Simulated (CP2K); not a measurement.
# BH2Cl (SMILES BCl) at revPBE-D3(BJ)/TZV2P-MOLOPT-PBE-GTH (core potential)

What is the vertical ionisation energy of BH2Cl at revPBE-D3(BJ)/TZV2P-MOLOPT-PBE-GTH (core potential)? 

The results are computed with CP2K 2026.2.

## 1. Starting point

BH2Cl: 4 atoms, total charge 0, spin state singlet. As SMILES, `BCl`. Geometry: relaxed at PBE0-D4/def2-TZVP.

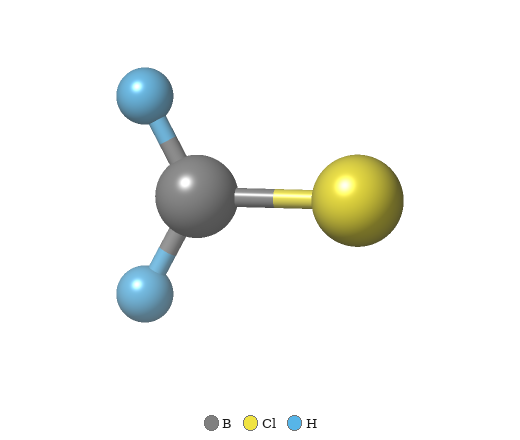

The structure, seen from a chosen angle (boron grey, chlorine yellow, hydrogen blue).

## 2. A single-point energy at revPBE-D3(BJ)/TZV2P-MOLOPT-PBE-GTH (core potential)

run.inp reads:

```
&GLOBAL
   PROJECT_NAME run
   RUN_TYPE ENERGY
   PRINT_LEVEL MEDIUM
&END GLOBAL
&FORCE_EVAL
   METHOD QUICKSTEP
   &DFT
      BASIS_SET_FILE_NAME BASIS_MOLOPT_UZH
      POTENTIAL_FILE_NAME POTENTIAL_UZH
      CHARGE 0
      MULTIPLICITY 1
      &QS
         METHOD GPW
         EPS_DEFAULT 1.0E-10
      &END QS
      &MGRID
         CUTOFF 400
         REL_CUTOFF 50
         NGRIDS 4
      &END MGRID
      &POISSON
         PERIODIC NONE
         POISSON_SOLVER MULTIPOLE
      &END POISSON
      &SCF
         SCF_GUESS ATOMIC
         EPS_SCF 1.0E-06
         MAX_SCF 150
         ADDED_MOS 10
         &DIAGONALIZATION
            ALGORITHM STANDARD
         &END DIAGONALIZATION
         &MIXING
            METHOD BROYDEN_MIXING
            ALPHA 0.4
            NBUFFER 4
         &END MIXING
      &END SCF
      &XC
         &XC_FUNCTIONAL
            &PBE
               PARAMETRIZATION REVPBE
            &END PBE
         &END XC_FUNCTIONAL
         &VDW_POTENTIAL
            POTENTIAL_TYPE PAIR_POTENTIAL
            &PAIR_POTENTIAL
               TYPE DFTD3(BJ)
               PARAMETER_FILE_NAME dftd3.dat
               REFERENCE_FUNCTIONAL revPBE
               R_CUTOFF 15
            &END PAIR_POTENTIAL
         &END VDW_POTENTIAL
      &END XC
      &PRINT
         &MOMENTS
            PERIODIC F
            REFERENCE COM
            MAX_MOMENT 1
         &END MOMENTS
         &MO ON
            ENERGIES T
            OCCUPATION_NUMBERS T
            NDIGITS 6
            &EACH
               QS_SCF 0
            &END EACH
            ADD_LAST NUMERIC
         &END MO
         &HIRSHFELD OFF
         &END HIRSHFELD
      &END PRINT
   &END DFT
   &SUBSYS
      &CELL
         ABC [angstrom] 9.5 8.4 8.6
         PERIODIC NONE
      &END CELL
      &COORD
         B     -0.116700     0.021700    -0.075300
         Cl     1.365000    -0.395300     0.721200
         H     -1.106200    -0.559500     0.240400
         H     -0.086600     0.872800    -0.906600
      &END COORD
      &TOPOLOGY
         &CENTER_COORDINATES
         &END CENTER_COORDINATES
      &END TOPOLOGY
      &KIND B
         BASIS_SET TZV2P-MOLOPT-PBE-GTH-q3
         POTENTIAL GTH-PBE-q3
      &END KIND
      &KIND Cl
         BASIS_SET TZV2P-MOLOPT-PBE-GTH-q7
         POTENTIAL GTH-PBE-q7
      &END KIND
      &KIND H
         BASIS_SET TZV2P-MOLOPT-PBE-GTH-q1
         POTENTIAL GTH-PBE-q1
      &END KIND
   &END SUBSYS
&END FORCE_EVAL
```

Run with:

```bash
$ OMP_NUM_THREADS=1 cp2k.psmp -i run.inp > run.out 2>&1
```

Output:

```text
CP2K| version string:                                       CP2K version 2026.2
[...]
 GLOBAL| Method name                                                        CP2K
[...]
 GLOBAL| Run type                                                         ENERGY
[...]
 DFT| Spin restricted Kohn-Sham (RKS) calculation                            RKS
 DFT| Multiplicity                                                             1
[...]
 DFT| Charge                                                                   0
[...]
 FUNCTIONAL| PBE:
[...]
 QS| Method:                                                                 GPW
[...]
 QS| Density cutoff [a.u.]:                                                200.0
[...]
 QS| Relative density cutoff [a.u.]:                                        25.0
[...]
                             - Atoms:                                          4
[...]
                             - Spherical basis functions:                     86
[...]
 Number of electrons:                                                         12
[...]
     1 NoMix/Diag. 0.40E+00    0.9     1.05059811       -18.8078678169 -1.88E+01
[...]
    21 Broy./Diag. 0.40E+00    1.0     0.00000068       -19.0342045296  4.25E-07
  *** SCF run converged in    21 steps ***
[...]
  Overlap energy of the core charge distribution:               0.00000364543434
  Self energy of the core charge distribution:                -42.56868533065452
  Core Hamiltonian energy:                                     10.69484824867041
  Hartree energy:                                              17.53355373659173
  Exchange-correlation energy:                                 -4.68951176851152
  Dispersion energy:                                           -0.00441306111085
  Total energy:                                               -19.03420452958041
[...]
                     Mulliken Population Analysis
 #  Atom  Element  Kind  Atomic population                           Net charge
       1     B        1          2.718449                              0.281551
       2     Cl       2          7.266847                             -0.266847
       3     H        3          1.007652                             -0.007652
       4     H        3          1.007052                             -0.007052
 # Total charge                             12.000000                 -0.000000
[...]
  Dipole moment [Debye]
    X= -0.3678351E+00 Y=  0.1083021E+00 Z= -0.2035655E+00  Total=      0.4341323
 ENERGY| Total FORCE_EVAL ( QS ) energy [hartree]            -19.034204529580414
[...]
```

Run time: 22 s. Hardware: 1 thread of Arm Neoverse V1, shared host; peak memory 0.9 GiB.

## 3. The doublet cation, same level

molecule.xyz reads:

```xyz
4

B     -0.116700     0.021700    -0.075300
Cl     1.365000    -0.395300     0.721200
H     -1.106200    -0.559500     0.240400
H     -0.086600     0.872800    -0.906600
```

calc.inp reads:

```
&GLOBAL
  PROJECT calc
  RUN_TYPE ENERGY
  PRINT_LEVEL MEDIUM
&END

&FORCE_EVAL
  METHOD QUICKSTEP
  &DFT
    BASIS_SET_FILE_NAME BASIS_MOLOPT_UZH
    POTENTIAL_FILE_NAME POTENTIAL_UZH
    CHARGE 1
    MULTIPLICITY 2
    SPIN_POLARIZED T
    &QS
      METHOD GPW
      EPS_DEFAULT 1.0E-10
    &END
    # real-space grids
    &MGRID
      CUTOFF 400
      REL_CUTOFF 50
      NGRIDS 4
    &END
    &POISSON
      PERIODIC NONE
      POISSON_SOLVER MULTIPOLE
    &END
    # self-consistent field
    &SCF
      SCF_GUESS ATOMIC
      EPS_SCF 1.0E-06
      MAX_SCF 30
      &OT
        MINIMIZER DIIS
        PRECONDITIONER FULL_SINGLE_INVERSE
      &END
      &OUTER_SCF
        EPS_SCF 1.0E-06
        MAX_SCF 5
      &END
    &END
    # exchange and correlation
    &XC
      &XC_FUNCTIONAL
        &PBE
          PARAMETRIZATION REVPBE
        &END
      &END
      &VDW_POTENTIAL
        POTENTIAL_TYPE PAIR_POTENTIAL
        &PAIR_POTENTIAL
          TYPE DFTD3(BJ)
          PARAMETER_FILE_NAME dftd3.dat
          REFERENCE_FUNCTIONAL revPBE
          R_CUTOFF 15
        &END
      &END
    &END
    &PRINT
      &MOMENTS
        PERIODIC F
        REFERENCE COM
        MAX_MOMENT 1
      &END
      &MO_CUBES
        NLUMO 1
        NHOMO -1
        WRITE_CUBE F
      &END
      &HIRSHFELD OFF
      &END
    &END
  &END
  &SUBSYS
    &CELL
      ABC 9.5 8.4 8.6
      PERIODIC NONE
    &END
    &TOPOLOGY
      COORD_FILE_NAME molecule.xyz
      COORD_FILE_FORMAT XYZ
      &CENTER_COORDINATES
      &END
    &END
    &KIND B
      BASIS_SET TZV2P-MOLOPT-PBE-GTH-q3
      POTENTIAL GTH-PBE-q3
    &END
    &KIND Cl
      BASIS_SET TZV2P-MOLOPT-PBE-GTH-q7
      POTENTIAL GTH-PBE-q7
    &END
    &KIND H
      BASIS_SET TZV2P-MOLOPT-PBE-GTH-q1
      POTENTIAL GTH-PBE-q1
    &END
  &END
&END
```

Run with:

```bash
$ OMP_NUM_THREADS=1 cp2k.psmp -i calc.inp -o calc.out
```

Output:

```text
CP2K| version string:                                       CP2K version 2026.2
[...]
 GLOBAL| Method name                                                        CP2K
[...]
 GLOBAL| Run type                                                         ENERGY
[...]
 DFT| Spin unrestricted (spin-polarized) Kohn-Sham calculation               UKS
 DFT| Multiplicity                                                             2
[...]
 DFT| Charge                                                                   1
[...]
 FUNCTIONAL| PBE:
[...]
 QS| Method:                                                                 GPW
[...]
 QS| Density cutoff [a.u.]:                                                200.0
[...]
 QS| Relative density cutoff [a.u.]:                                        25.0
[...]
                             - Atoms:                                          4
[...]
                             - Spherical basis functions:                     86
[...]
 Number of electrons:                                                          6
[...]
     1 OT DIIS     0.80E-01    1.4     0.07069728       -18.0166444295 -1.80E+01
[...]
     3 OT DIIS     0.80E-01    1.4     0.00000056       -18.6300779472 -3.06E-10
  *** SCF run converged in     3 steps ***
[...]
  Overlap energy of the core charge distribution:               0.00000364543434
  Self energy of the core charge distribution:                -42.56868533065452
  Core Hamiltonian energy:                                     10.32773228891841
  Hartree energy:                                              17.96601523126255
  Exchange-correlation energy:                                 -4.35073072106613
  Dispersion energy:                                           -0.00441306111085
  Total energy:                                               -18.63007794721620
[...]
                     Mulliken Population Analysis
 #  Atom  Element  Kind  Atomic population (alpha,beta) Net charge  Spin moment
       1     B        1         1.329024     1.228929     0.442047     0.100095
       2     Cl       2         3.658644     3.053126     0.288230     0.605517
       3     H        3         0.506440     0.359158     0.134402     0.147282
       4     H        3         0.505892     0.358787     0.135321     0.147105
 # Total charge and spin        6.000000     5.000000     1.000000     1.000000
[...]
  Dipole moment [Debye]
    X= -0.2371986E+01 Y=  0.6760536E+00 Z= -0.1284144E+01  Total=      2.7807179
[...]
 HOMO - LUMO gap [eV] :    1.870694
 ENERGY| Total FORCE_EVAL ( QS ) energy [hartree]            -18.630077947216204
[...]
```

It took 49 s on 1 thread of Arm Neoverse V1, shared host; peak memory 0.78 GiB.

## 4. Results

At revPBE-D3(BJ)/TZV2P-MOLOPT-PBE-GTH (core potential):

| quantity | value |
| --- | --- |
| singlet BH2Cl: total energy | -19.03420 Eh |
| singlet BH2Cl: dipole moment | 0.43 D |
| singlet BH2Cl: HOMO energy | -7.21 eV |
| singlet BH2Cl: LUMO energy | -2.63 eV |
| singlet BH2Cl: HOMO–LUMO gap | 4.57 eV |
| singlet BH2Cl: dispersion energy | -11.59 kJ/mol |
| doublet cation: total energy | -18.63008 Eh |
| doublet cation: HOMO energy (highest over α and β) | -16.05 eV |
| doublet cation: LUMO energy (lowest over α and β) | -14.79 eV |
| doublet cation: dispersion energy | -11.59 kJ/mol |
| doublet cation: ⟨S²⟩ | 0.753 |
| vertical ionisation energy (to the doublet cation) | 10.997 eV |

The vertical ionisation energy comes to 11.00 eV (254 kcal/mol). −ε(HOMO) before ionisation, 7.21 eV, is 3.79 eV below this ionisation energy.
